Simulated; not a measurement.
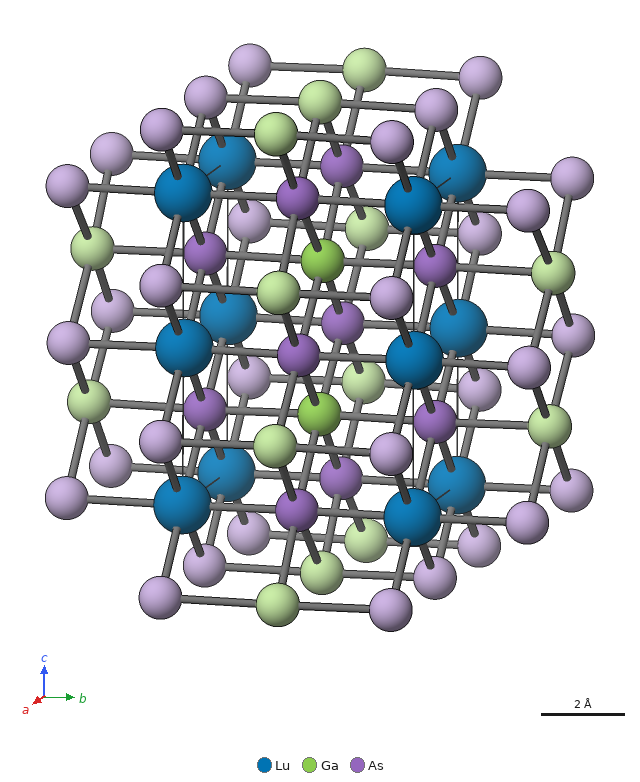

**Figure 1.** The structure as given in the input (ball-and-stick view of the cell of the calculation, set on other vectors, seen slightly off an axis; neighbours outside the cell are drawn fainter). An atom can appear more than once, as a periodic image.

**Geometry relaxation of LuGaAs2 (part 1 of 3)**

The run: geometry relaxation of LuGaAs2 (P1, 8 atoms in the cell). Method and program: DFT, PBEsol, plane waves, PAW, no spin polarisation.

The structure was built on a prototype by a generator; it need not be a known phase.

## Input
```yaml
crystal:
  lattice:
    - [3.8948967063, -0.0177699798, -0.1004298618]
    - [-0.0355399596, 7.678274212, -0.0218906248]
    - [-0.1473912988, -0.0160633877, 5.696462241]
  atoms:
    - { symbol: Lu, position: [0.0056867266, 0.0025928126, 0.002507149] }
    - { symbol: Ga, position: [0.4966047029, 0.2502353999, 0.4897545835] }
    - { symbol: As, position: [-0.0083177933, -0.0013386596, 0.5025200866] }
    - { symbol: As, position: [0.4984721462, 0.2473458523, -0.0001956964] }
    - { symbol: Lu, position: [-0.0003706519, 0.4983337243, -0.0052247023] }
    - { symbol: Ga, position: [0.5085701118, 0.74342494, 0.50493554] }
    - { symbol: As, position: [-0.0080382191, 0.5014146233, 0.4965162516] }
    - { symbol: As, position: [0.5094994837, 0.7486769999, 0.0015505619] }
kpoints:
  mp_grid: { grid: [4, 2, 4] }
hamiltonian:
  xc: pbesol
scf:
  occupations: { method: fermi_dirac, width: 0.05 }
relax:
  f_tol: 0.01
  cell: {}
  max_steps: 120
output:
  write_density: true
  write_potential: true
  elf: true
  volumetric_format: npy
```

Launched with:
```bash
dft run input.yaml --threads 2 --pin off --max-ram 2211MiB --backend cpu --events-out ev --progress --plain --runs-dir out
```

## What the program printed
```
Engine: dft, aarch64-unknown-linux-gnu
Pseudopotentials: kind: paw
Pseudopotential: Lu, paw, valence charge 25, recommended cutoff 420 eV (normal), Lu.paw
Pseudopotential: Ga, paw, valence charge 13, recommended cutoff 420 eV (normal), Ga.paw
Pseudopotential: As, paw, valence charge 15, recommended cutoff 420 eV (normal), As.paw
Functional definition: PBEsol
  exchange = pbesol_x
  correlation = pbesol_c
Crystal: 8 atoms, lattice volume = 170.240 Å³
Basis set: ecut = 420 eV, 3345 PW (Γ), exchange–correlation on 54×108×80 points (8 copies of the dense FFT grid, shifted against one another)
Bands: 82, of which v1, the nominal top of the filled ones, is band 68 counted from 1 (67 counted from 0)
Symmetry: 1 space group operations
Space group: P1 (ITA 1), of the structure as read, at distance tolerance 5.5e-5 Å
k-points: 20 of 32 (time reversal used)
Non-local potential: Lu, projectors of the file, l = 0: 3, l = 1: 2, l = 2: 2, l = 3: 3
Non-local potential: Ga, projectors of the file, l = 0: 2, l = 1: 2, l = 2: 3, l = 3: 1
Non-local potential: As, projectors of the file, l = 0: 2, l = 1: 2, l = 2: 3, l = 3: 1
PAW form: soft (Blöchl's): semilocal exchange-correlation on the pseudo side does not see the compensation charge
PAW frozen core: Lu, regenerated for the run's functional, and the local potential with it (the file was generated under x = pbe(κ = 0.804, μ = 0.2195149727645171), c = pbe(β = 0.06672455060314922))
PAW frozen core: Ga, regenerated for the run's functional, and the local potential with it (the file was generated under x = pbe(κ = 0.804, μ = 0.2195149727645171), c = pbe(β = 0.06672455060314922))
PAW frozen core: As, regenerated for the run's functional, and the local potential with it (the file was generated under x = pbe(κ = 0.804, μ = 0.2195149727645171), c = pbe(β = 0.06672455060314922))
PAW one-centre angular grid: Lu, 590 points (default); XC on 64 Gauss nodes
PAW one-centre angular grid: Ga, 590 points (default); XC on 64 Gauss nodes
PAW one-centre angular grid: As, 590 points (default); XC on 64 Gauss nodes
Initial density: superposition of atomic densities (neutral atoms: chi_scale 0, normalization atom), corrected by the library's trained network
Initial wavefunctions: pseudopotential atomic-orbital guess
Functional: x = pbesol(κ = 0.804, μ = 0.12345679012345678), c = pbesol(β = 0.046)
SCF iter   1: F=—  HF=-55966.271077 eV  |F-HF|=—  |Δ(HF+E_count)|=         —  Δρ=3.73e-3  dr2=2.94e-2  ethr=1.77e-3  ⟨swp⟩=5.5  Hψ=6398  notcnv=0  defer=40
preconditioner: auto → Kerker (q_TF=auto, 2.628 Å⁻¹)  [metal: Δε(μ)=0.036 eV  Ē_g=13.275 eV  σ=0.050 eV  W_gap=0.18  n_scr=52 (ndim 8)  ℏωp=27.3 eV  f_vac=0.000  D(μ)=3.43/eV (n_scr^D=16)]
SCF iter   2: F=—  HF=-55966.260501 eV  |F-HF|=—  |Δ(HF+E_count)|=   1.06e-2  Δρ=2.11e-3  dr2=1.25e-2  ethr=2.16e-5  ⟨swp⟩=2.3  Hψ=3413  notcnv=0  defer=100
SCF iter   3: F=—  HF=-55966.259010 eV  |F-HF|=—  |Δ(HF+E_count)|=   1.49e-3  Δρ=1.07e-3  dr2=3.51e-3  ethr=9.18e-6  ⟨swp⟩=2.4  Hψ=2523  notcnv=0  defer=100
SCF iter   4: F=—  HF=-55966.257238 eV  |F-HF|=—  |Δ(HF+E_count)|=   1.77e-3  Δρ=4.31e-4  dr2=7.00e-4  ethr=2.58e-6  ⟨swp⟩=2.9  Hψ=3180  notcnv=0  defer=100
SCF iter   5: F=—  HF=-55966.257038 eV  |F-HF|=—  |Δ(HF+E_count)|=   2.00e-4  Δρ=2.20e-4  dr2=1.32e-4  ethr=5.15e-7  ⟨swp⟩=2.6  Hψ=3054  notcnv=0  defer=102
SCF iter   6: F=—  HF=-55966.257014 eV  |F-HF|=—  |Δ(HF+E_count)|=   2.40e-5  Δρ=8.65e-5  dr2=2.04e-5  ethr=9.68e-8  ⟨swp⟩=2.0  Hψ=2858  notcnv=0  defer=102
SCF iter   7: F=—  HF=-55966.257007 eV  |F-HF|=—  |Δ(HF+E_count)|=   6.42e-6  Δρ=3.32e-5  dr2=2.62e-6  ethr=1.50e-8  ⟨swp⟩=3.0  Hψ=3191  notcnv=0  defer=102
SCF iter   8: F=—  HF=-55966.257007 eV  |F-HF|=—  |Δ(HF+E_count)|=   1.12e-7  Δρ=2.60e-5  dr2=7.90e-7  ethr=1.93e-9  ⟨swp⟩=3.0  Hψ=3476  notcnv=0  defer=102
SCF iter   9: F=—  HF=-55966.257007 eV  |F-HF|=—  |Δ(HF+E_count)|=   5.43e-7  Δρ=1.32e-5  dr2=2.33e-7  ethr=5.81e-10  ⟨swp⟩=3.0  Hψ=3565  notcnv=0  defer=102
SCF iter  10: F=-55966.257007 eV  HF=-55966.257007 eV  |F-HF|=5.31e-8  |Δ(HF+E_count)|=   1.44e-7  Δρ=6.59e-6  dr2=7.78e-8  ethr=7.35e-11  ⟨swp⟩=12.2  Hψ=17172  notcnv=0
SCF 1 converged in 10 iterations: F = -55966.257007 eV  dr2 = 7.78e-8
  greatest PAW one-centre occupation: 0.999 electrons in one spin orbital (limit 2), on the As atom at site 2 (counted from 0), in its partial waves of l = 2
relax step   1: F+E_penalty+E_count = -55966.25700660 eV  Δ(F+E_penalty+E_count) = +0.000e0 eV  max|allowed force component| = 3.701e-1 eV/Å  Δτ_max = 0.0000 Å  P = -0.249 GPa  Ω = 170.240 Å³  (10 SCF iters, dr2 threshold 1.00e-7 eV, accepted)
Crystal: 8 atoms, lattice volume = 168.359 Å³
Basis set: ecut = 420 eV, 3313 PW (Γ), exchange–correlation on 54×108×80 points (8 copies of the dense FFT grid, shifted against one another)
Initial density: handed on by an earlier stage of this run
Initial wavefunctions: those handed on with the density
iter 1 solved again at ethr=2.07e-4 eV; its pass at ethr=3.10e-3 eV (dr2=2.82e-1 eV) is discarded
SCF iter   1: F=—  HF=-55966.334947 eV  |F-HF|=—  |Δ(HF+E_count)|=         —  Δρ=8.38e-3  dr2=2.78e-1  ethr=2.07e-4  ⟨swp⟩=3.4  Hψ=11058  notcnv=0
preconditioner: auto → Kerker (q_TF=auto, 2.633 Å⁻¹)  [metal: Δε(μ)=0.015 eV  Ē_g=13.321 eV  σ=0.050 eV  W_gap=0.08  n_scr=52 (ndim 8)  ℏωp=27.4 eV  f_vac=0.000  D(μ)=3.31/eV (n_scr^D=16)]
SCF iter   2: F=—  HF=-55966.299298 eV  |F-HF|=—  |Δ(HF+E_count)|=   3.56e-2  Δρ=4.83e-3  dr2=1.22e-1  ethr=2.04e-4  ⟨swp⟩=3.7  Hψ=2191  notcnv=0  defer=2
SCF iter   3: F=—  HF=-55966.287287 eV  |F-HF|=—  |Δ(HF+E_count)|=   1.20e-2  Δρ=3.18e-3  dr2=1.00e-2  ethr=8.98e-5  ⟨swp⟩=5.2  Hψ=4466  notcnv=0  defer=2
SCF iter   4: F=—  HF=-55966.288108 eV  |F-HF|=—  |Δ(HF+E_count)|=   8.21e-4  Δρ=2.12e-3  dr2=1.16e-2  ethr=7.38e-6  ⟨swp⟩=3.0  Hψ=4898  notcnv=0  defer=38
SCF iter   5: F=—  HF=-55966.286564 eV  |F-HF|=—  |Δ(HF+E_count)|=   1.54e-3  Δρ=1.53e-3  dr2=5.38e-3  ethr=7.38e-6  ⟨swp⟩=3.0  Hψ=3102  notcnv=0  defer=38
SCF iter   6: F=—  HF=-55966.285235 eV  |F-HF|=—  |Δ(HF+E_count)|=   1.33e-3  Δρ=4.72e-4  dr2=7.44e-4  ethr=3.96e-6  ⟨swp⟩=3.0  Hψ=4201  notcnv=0  defer=80
SCF iter   7: F=—  HF=-55966.285179 eV  |F-HF|=—  |Δ(HF+E_count)|=   5.61e-5  Δρ=2.83e-4  dr2=1.46e-4  ethr=5.47e-7  ⟨swp⟩=3.0  Hψ=3561  notcnv=0  defer=80
SCF iter   8: F=—  HF=-55966.285114 eV  |F-HF|=—  |Δ(HF+E_count)|=   6.47e-5  Δρ=8.09e-5  dr2=1.13e-5  ethr=1.07e-7  ⟨swp⟩=3.0  Hψ=3790  notcnv=0  defer=80
SCF iter   9: F=—  HF=-55966.285114 eV  |F-HF|=—  |Δ(HF+E_count)|=   4.86e-7  Δρ=3.74e-5  dr2=4.37e-6  ethr=8.33e-9  ⟨swp⟩=3.0  Hψ=3981  notcnv=0  defer=80
SCF iter  10: F=—  HF=-55966.285113 eV  |F-HF|=—  |Δ(HF+E_count)|=   1.23e-6  Δρ=2.65e-5  dr2=1.24e-6  ethr=3.21e-9  ⟨swp⟩=3.2  Hψ=3616  notcnv=0  defer=80
SCF iter  11: F=-55966.285112 eV  HF=-55966.285112 eV  |F-HF|=2.84e-7  |Δ(HF+E_count)|=   2.60e-7  Δρ=9.00e-6  dr2=1.49e-7  ethr=5.88e-10  ⟨swp⟩=16.0  Hψ=22497  notcnv=0
SCF 2 converged in 11 iterations: F = -55966.285112 eV  dr2 = 1.49e-7
  greatest PAW one-centre occupation: 0.999 electrons in one spin orbital (limit 2), on the As atom at site 6 (counted from 0), in its partial waves of l = 2
relax step   2: F+E_penalty+E_count = -55966.28511199 eV  Δ(F+E_penalty+E_count) = -2.811e-2 eV  max|allowed force component| = 5.381e-1 eV/Å  Δτ_max = 0.0739 Å  P = +0.604 GPa  Ω = 168.359 Å³  energy of the carried Pulay correction = +4.510e-4 eV  (11 SCF iters, dr2 threshold 8.00e-7 eV, accepted)
[... from here on the SCF iterations and repeated set-up lines of each step are left out, up to the last step ...]
SCF 3 converged in 10 iterations: F = -55966.316629 eV  dr2 = 3.05e-7
relax step   3: F+E_penalty+E_count = -55966.31662873 eV  Δ(F+E_penalty+E_count) = -3.152e-2 eV  max|allowed force component| = 4.378e-2 eV/Å  Δτ_max = 0.0356 Å  P = -0.027 GPa  Ω = 169.625 Å³  energy of the carried Pulay correction = +1.468e-4 eV  (10 SCF iters, dr2 threshold 8.00e-7 eV, accepted)
SCF 4 converged in 8 iterations: F = -55966.317770 eV  dr2 = 2.93e-8
relax step   4: F+E_penalty+E_count = -55966.31777036 eV  Δ(F+E_penalty+E_count) = -1.142e-3 eV  max|allowed force component| = 2.075e-2 eV/Å  Δτ_max = 0.0077 Å  P = -0.006 GPa  Ω = 169.576 Å³  energy of the carried Pulay correction = +1.588e-4 eV  (8 SCF iters, dr2 threshold 1.20e-7 eV, accepted)
SCF 5 converged in 9 iterations: F = -55966.318987 eV  dr2 = 1.16e-8
relax step   5: F+E_penalty+E_count = -55966.31898675 eV  Δ(F+E_penalty+E_count) = -1.216e-3 eV  max|allowed force component| = 3.428e-2 eV/Å  Δτ_max = 0.0153 Å  P = -0.002 GPa  Ω = 169.558 Å³  energy of the carried Pulay correction = +1.631e-4 eV  (9 SCF iters, dr2 threshold 2.69e-8 eV, accepted)
SCF 6 converged in 14 iterations: F = -55966.341394 eV  dr2 = 5.86e-9
relax step   6: F+E_penalty+E_count = -55966.34139420 eV  Δ(F+E_penalty+E_count) = -2.241e-2 eV  max|allowed force component| = 2.836e-1 eV/Å  Δτ_max = 0.1983 Å  P = -0.107 GPa  Ω = 169.294 Å³  energy of the carried Pulay correction = +2.263e-4 eV  (14 SCF iters, dr2 threshold 7.35e-8 eV, accepted)
SCF 7 converged in 12 iterations: F = -55966.314999 eV  dr2 = 3.55e-7
relax step   7: F+E_penalty+E_count = -55966.31499851 eV  Δ(F+E_penalty+E_count) = +2.640e-2 eV  max|allowed force component| = 3.754e-1 eV/Å  Δτ_max = 0.1934 Å  P = -0.514 GPa  Ω = 168.834 Å³  energy of the carried Pulay correction = +3.368e-4 eV  (12 SCF iters, dr2 threshold 8.00e-7 eV, rejected (line search))
SCF 8 converged in 17 iterations: F = -55966.390539 eV  dr2 = 2.67e-11
relax step   8: F+E_penalty+E_count = -55966.39053861 eV  Δ(F+E_penalty+E_count) = -4.914e-2 eV  max|allowed force component| = 1.781e-1 eV/Å  Δτ_max = 0.0967 Å  P = +0.074 GPa  Ω = 168.096 Å³  energy of the carried Pulay correction = +5.145e-4 eV  (17 SCF iters, accepted)
SCF 9 converged in 10 iterations: F = -55966.415848 eV  dr2 = 4.65e-7
relax step   9: F+E_penalty+E_count = -55966.41584752 eV  Δ(F+E_penalty+E_count) = -2.531e-2 eV  max|allowed force component| = 1.296e-1 eV/Å  Δτ_max = 0.1000 Å  P = +0.107 GPa  Ω = 167.308 Å³  energy of the carried Pulay correction = +7.053e-4 eV  (10 SCF iters, dr2 threshold 8.00e-7 eV, accepted)
SCF 10 converged in 8 iterations: F = -55966.423912 eV  dr2 = 3.36e-7
relax step  10: F+E_penalty+E_count = -55966.42391154 eV  Δ(F+E_penalty+E_count) = -8.064e-3 eV  max|allowed force component| = 3.672e-2 eV/Å  Δτ_max = 0.0471 Å  P = -0.005 GPa  Ω = 167.729 Å³  energy of the carried Pulay correction = +6.031e-4 eV  (8 SCF iters, dr2 threshold 8.00e-7 eV, accepted)
SCF 11 converged in 8 iterations: F = -55966.424506 eV  dr2 = 5.21e-8
relax step  11: F+E_penalty+E_count = -55966.42450604 eV  Δ(F+E_penalty+E_count) = -5.945e-4 eV  max|allowed force component| = 4.261e-3 eV/Å  Δτ_max = 0.0118 Å  P = -0.008 GPa  Ω = 167.533 Å³  energy of the carried Pulay correction = +6.508e-4 eV  (8 SCF iters, dr2 threshold 8.43e-8 eV, accepted)
SCF 12 converged in 13 iterations: F = -55966.424520 eV  dr2 = 1.62e-11
relax step  12: F+E_penalty+E_count = -55966.42452043 eV  Δ(F+E_penalty+E_count) = -1.439e-5 eV  max|allowed force component| = 4.896e-3 eV/Å  Δτ_max = 0.0034 Å  P = +0.002 GPa  Ω = 167.477 Å³  energy of the carried Pulay correction = +6.642e-4 eV  (13 SCF iters, accepted)
SCF 13 converged in 11 iterations: F = -55966.424532 eV  dr2 = 2.35e-11
relax step  13: F+E_penalty+E_count = -55966.42453224 eV  Δ(F+E_penalty+E_count) = -1.181e-5 eV  max|allowed force component| = 3.221e-3 eV/Å  Δτ_max = 0.0025 Å  P = +0.004 GPa  Ω = 167.482 Å³  energy of the carried Pulay correction = +6.630e-4 eV  (11 SCF iters, accepted)
SCF 14 converged in 11 iterations: F = -55966.424532 eV  dr2 = 3.82e-11
relax step  14: F+E_penalty+E_count = -55966.42453240 eV  Δ(F+E_penalty+E_count) = -1.606e-7 eV  max|allowed force component| = 2.123e-3 eV/Å  Δτ_max = 0.0008 Å  P = -0.001 GPa  Ω = 167.498 Å³  energy of the carried Pulay correction = +6.592e-4 eV  (11 SCF iters, accepted)
SCF 15 converged in 9 iterations: F = -55966.424536 eV  dr2 = 4.00e-11
relax step  15: F+E_penalty+E_count = -55966.42453577 eV  Δ(F+E_penalty+E_count) = -3.368e-6 eV  max|allowed force component| = 2.441e-3 eV/Å  Δτ_max = 0.0013 Å  P = -0.003 GPa  Ω = 167.504 Å³  energy of the carried Pulay correction = +6.576e-4 eV  (9 SCF iters, accepted)
SCF 16 converged in 8 iterations: F = -55966.424543 eV  dr2 = 5.52e-11
relax step  16: F+E_penalty+E_count = -55966.42454304 eV  Δ(F+E_penalty+E_count) = -7.271e-6 eV  max|allowed force component| = 3.131e-3 eV/Å  Δτ_max = 0.0015 Å  P = -0.003 GPa  Ω = 167.505 Å³  energy of the carried Pulay correction = +6.575e-4 eV  (8 SCF iters, accepted)
SCF 17 converged in 11 iterations: F = -55966.424611 eV  dr2 = 1.24e-11
relax step  17: F+E_penalty+E_count = -55966.42461100 eV  Δ(F+E_penalty+E_count) = -6.796e-5 eV  max|allowed force component| = 6.707e-3 eV/Å  Δτ_max = 0.0072 Å  P = +0.000 GPa  Ω = 167.500 Å³  energy of the carried Pulay correction = +6.588e-4 eV  (11 SCF iters, accepted)
SCF 18 converged in 11 iterations: F = -55966.424896 eV  dr2 = 4.86e-11
relax step  18: F+E_penalty+E_count = -55966.42489638 eV  Δ(F+E_penalty+E_count) = -2.854e-4 eV  max|allowed force component| = 1.582e-2 eV/Å  Δτ_max = 0.0131 Å  P = +0.007 GPa  Ω = 167.491 Å³  energy of the carried Pulay correction = +6.608e-4 eV  (11 SCF iters, accepted)
SCF 19 converged in 9 iterations: F = -55966.426168 eV  dr2 = 2.19e-9
relax step  19: F+E_penalty+E_count = -55966.42616785 eV  Δ(F+E_penalty+E_count) = -1.271e-3 eV  max|allowed force component| = 3.936e-2 eV/Å  Δτ_max = 0.0221 Å  P = +0.017 GPa  Ω = 167.498 Å³  energy of the carried Pulay correction = +6.592e-4 eV  (9 SCF iters, dr2 threshold 1.56e-8 eV, accepted)
SCF 20 converged in 9 iterations: F = -55966.430745 eV  dr2 = 4.14e-8
relax step  20: F+E_penalty+E_count = -55966.43074507 eV  Δ(F+E_penalty+E_count) = -4.577e-3 eV  max|allowed force component| = 7.861e-2 eV/Å  Δτ_max = 0.0379 Å  P = -0.016 GPa  Ω = 167.666 Å³  energy of the carried Pulay correction = +6.185e-4 eV  (9 SCF iters, dr2 threshold 9.68e-8 eV, accepted)
SCF 21 converged in 8 iterations: F = -55966.457474 eV  dr2 = 1.80e-7
relax step  21: F+E_penalty+E_count = -55966.45747393 eV  Δ(F+E_penalty+E_count) = -2.673e-2 eV  max|allowed force component| = 1.431e-1 eV/Å  Δτ_max = 0.1333 Å  P = +0.091 GPa  Ω = 168.197 Å³  energy of the carried Pulay correction = +4.900e-4 eV  (8 SCF iters, dr2 threshold 3.86e-7 eV, accepted)
SCF 22 converged in 9 iterations: F = -55966.483543 eV  dr2 = 2.09e-7
relax step  22: F+E_penalty+E_count = -55966.48354301 eV  Δ(F+E_penalty+E_count) = -2.607e-2 eV  max|allowed force component| = 1.500e-1 eV/Å  Δτ_max = 0.0913 Å  P = +0.238 GPa  Ω = 169.236 Å³  energy of the carried Pulay correction = +2.400e-4 eV  (9 SCF iters, dr2 threshold 8.00e-7 eV, accepted)
SCF 23 converged in 10 iterations: F = -55966.490866 eV  dr2 = 2.00e-7
relax step  23: F+E_penalty+E_count = -55966.49086558 eV  Δ(F+E_penalty+E_count) = -7.323e-3 eV  max|allowed force component| = 1.536e-1 eV/Å  Δτ_max = 0.0627 Å  P = -0.091 GPa  Ω = 171.204 Å³  energy of the carried Pulay correction = -2.292e-4 eV  (10 SCF iters, dr2 threshold 8.00e-7 eV, accepted)
SCF 24 converged in 8 iterations: F = -55966.497154 eV  dr2 = 3.39e-7
relax step  24: F+E_penalty+E_count = -55966.49715359 eV  Δ(F+E_penalty+E_count) = -6.288e-3 eV  max|allowed force component| = 2.693e-2 eV/Å  Δτ_max = 0.0292 Å  P = -0.069 GPa  Ω = 170.758 Å³  energy of the carried Pulay correction = -1.233e-4 eV  (8 SCF iters, dr2 threshold 8.00e-7 eV, accepted)
SCF 25 converged in 8 iterations: F = -55966.497939 eV  dr2 = 1.08e-7
relax step  25: F+E_penalty+E_count = -55966.49793922 eV  Δ(F+E_penalty+E_count) = -7.856e-4 eV  max|allowed force component| = 5.986e-2 eV/Å  Δτ_max = 0.0226 Å  P = +0.096 GPa  Ω = 170.431 Å³  energy of the carried Pulay correction = -4.556e-5 eV  (8 SCF iters, dr2 threshold 2.23e-7 eV, accepted)
SCF 26 converged in 8 iterations: F = -55966.499981 eV  dr2 = 9.84e-8
relax step  26: F+E_penalty+E_count = -55966.49998081 eV  Δ(F+E_penalty+E_count) = -2.042e-3 eV  max|allowed force component| = 5.957e-2 eV/Å  Δτ_max = 0.0283 Å  P = +0.195 GPa  Ω = 170.191 Å³  energy of the carried Pulay correction = +1.174e-5 eV  (8 SCF iters, dr2 threshold 2.24e-7 eV, accepted)
SCF 27 converged in 11 iterations: F = -55966.511252 eV  dr2 = 7.17e-8
relax step  27: F+E_penalty+E_count = -55966.51125244 eV  Δ(F+E_penalty+E_count) = -1.127e-2 eV  max|allowed force component| = 2.645e-1 eV/Å  Δτ_max = 0.1967 Å  P = +0.765 GPa  Ω = 168.958 Å³  energy of the carried Pulay correction = +3.068e-4 eV  (11 SCF iters, dr2 threshold 2.99e-7 eV, accepted)
SCF 28 converged in 8 iterations: F = -55966.505064 eV  dr2 = 1.83e-7
relax step  28: F+E_penalty+E_count = -55966.50506444 eV  Δ(F+E_penalty+E_count) = +6.188e-3 eV  max|allowed force component| = 7.033e-1 eV/Å  Δτ_max = 0.1957 Å  P = +0.771 GPa  Ω = 169.388 Å³  energy of the carried Pulay correction = +2.036e-4 eV  (8 SCF iters, dr2 threshold 8.00e-7 eV, rejected (line search))
SCF 29 converged in 16 iterations: F = -55966.572779 eV  dr2 = 1.72e-11
relax step  29: F+E_penalty+E_count = -55966.57277852 eV  Δ(F+E_penalty+E_count) = -6.153e-2 eV  max|allowed force component| = 1.730e-1 eV/Å  Δτ_max = 0.0950 Å  P = -0.132 GPa  Ω = 170.695 Å³  energy of the carried Pulay correction = -1.082e-4 eV  (16 SCF iters, accepted)
SCF 30 converged in 9 iterations: F = -55966.618636 eV  dr2 = 1.09e-7
relax step  30: F+E_penalty+E_count = -55966.61863562 eV  Δ(F+E_penalty+E_count) = -4.586e-2 eV  max|allowed force component| = 1.158e-1 eV/Å  Δτ_max = 0.1000 Å  P = +0.063 GPa  Ω = 171.237 Å³  energy of the carried Pulay correction = -2.370e-4 eV  (9 SCF iters, dr2 threshold 8.00e-7 eV, accepted)
SCF 31 converged in 11 iterations: F = -55966.646705 eV  dr2 = 1.63e-7
relax step  31: F+E_penalty+E_count = -55966.64670498 eV  Δ(F+E_penalty+E_count) = -2.807e-2 eV  max|allowed force component| = 1.453e-1 eV/Å  Δτ_max = 0.1455 Å  P = +0.119 GPa  Ω = 173.137 Å³  energy of the carried Pulay correction = -6.848e-4 eV  (11 SCF iters, dr2 threshold 8.00e-7 eV, accepted)
SCF 32 converged in 8 iterations: F = -55966.644905 eV  dr2 = 6.05e-8
```

Time and hardware: the PBEsol relaxation behind this (8 atoms in its input) took 14 min of wall time on 2 threads of Arm Neoverse V2, with a peak memory of 0.68 GiB. The host was shared with other jobs. The program was a development build.
